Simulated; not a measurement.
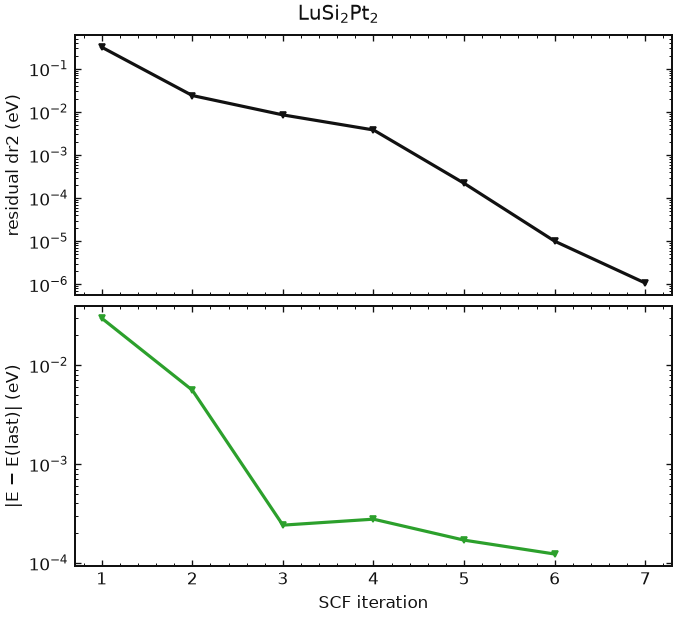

The plot shows the SCF iterations of a calculation: density residual dr2, distance of the Harris–Foulkes energy from its last value. The starting density is a sum of atomic densities corrected by a trained network.

LuSi₂Pt₂ (5 atoms in the cell), run with an electronic-structure code.

```
crystal:
  lattice:
    - [-2.0722555599, 2.0722555599, 4.8697417483]
    - [2.0722555599, -2.0722555599, 4.8697417483]
    - [2.0722555599, 2.0722555599, -4.8697417483]
  atoms:
    - { symbol: Lu, position: [0.0, 0.0, 0.0] }
    - { symbol: Pt, position: [0.75, 0.25, 0.5] }
    - { symbol: Pt, position: [0.25, 0.75, 0.5] }
    - { symbol: Si, position: [0.3826551252, 0.3826551252, 0.0] }
    - { symbol: Si, position: [0.6173448748, 0.6173448748, 0.0] }
  symmetry: { detect: false }
basis:
  ecutwfc: 500
  ecutrho_ratio: 4
kpoints:
  mp_grid: { grid: [10, 10, 10] }
hamiltonian:
  xc: r2scan
scf:
  occupations: { method: gaussian, width: 0.2 }
  mixing: { preconditioner: kerker_dos }
output:
  forces: true
  stress: true
```

Command:
```bash
dft run input.yaml --threads 4 --pin off --max-ram 8192MiB --backend cpu --events-out ev --progress --plain --runs-dir out
```

**Was self-consistency reached?**

It was still iterating, at step 7, when the time limit ended it. The residual is still falling at the last step (down to 1.1 × 10⁻⁶).

Time and hardware: the run behind this (5 atoms in its input) was stopped at its time limit after 60 s of wall time on 4 threads of Arm Neoverse V2, with a peak memory of 1.8 GiB. The host was shared with other jobs. The program was a development build.
